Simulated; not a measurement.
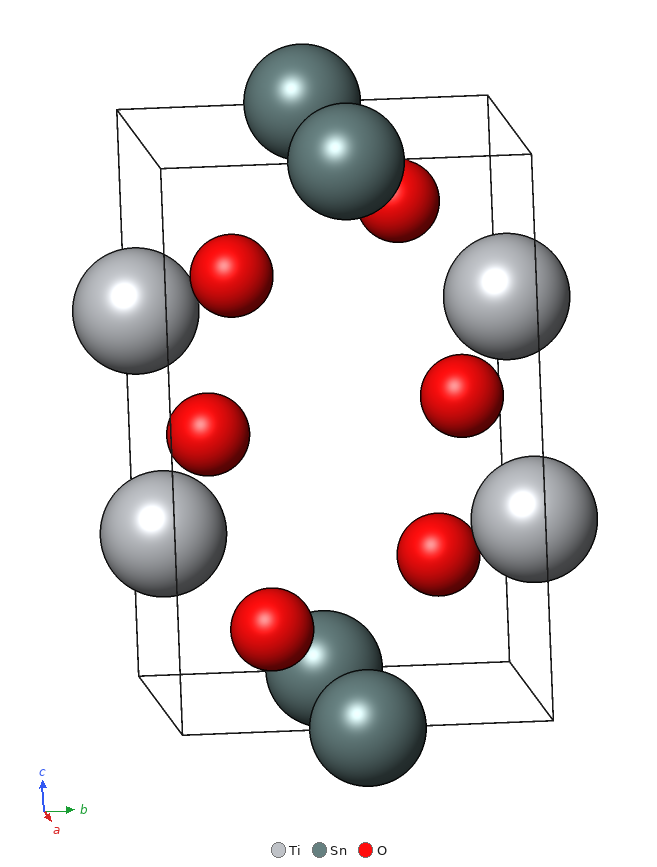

Spheres-only representation of a periodic structure, projected slightly off an axis. The lines enclose the cell (the run's own, in a reduced setting); boundary atoms appear with their images.

```
CELL_PARAMETERS angstrom
0.00000 3.06889 0.00000
-0.05974 0.00000 4.90487
7.21709 -1.53445 0.02199
ATOMIC_POSITIONS crystal
Ti 0.34010 0.99232 0.68020
Ti 0.65990 0.00768 0.31980
Sn 0.00000 0.50000 0.00000
O 0.43304 0.69889 0.86608
O 0.77748 0.81262 0.55496
O 0.10229 0.80867 0.20457
O 0.89771 0.19133 0.79543
O 0.22252 0.18738 0.44504
O 0.56696 0.30111 0.13392
```

All computed values are from DFT PBE+U, scalar-relativistic, plane waves, PAW. Settings: a basis cut at 420 eV, k-points about 0.21 Å⁻¹ apart, Gaussian smearing of 0.02 eV, U_eff = 4.00 eV on Ti d, no spin polarisation.

Question: Give the Bader charge of each element.

Answer: Ti +2.38 e; Sn +2.47 e; O -1.23 to -1.16 e.

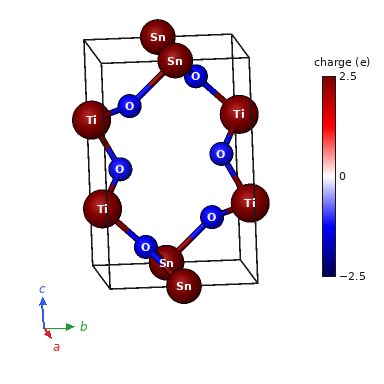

The atoms coloured by those charges.

Starting structure: a structure type filled with these elements by a generator (whether the compound takes this form wasn't checked). Earlier steps of the study may have refined or changed the cell and positions. A calculation with the program used it as input.

The PBE+U single point behind this (9 atoms in its input) took 2.2 min (wall time) on 4 threads of Intel Xeon at 2.7 GHz, with a peak memory of 3.3 GiB. Command: `dft run input.yaml --threads 4 --pin off --max-ram 8192MiB --backend cpu --events-out ev --progress --plain --runs-dir out`. The host was shared, and the program was a development build.
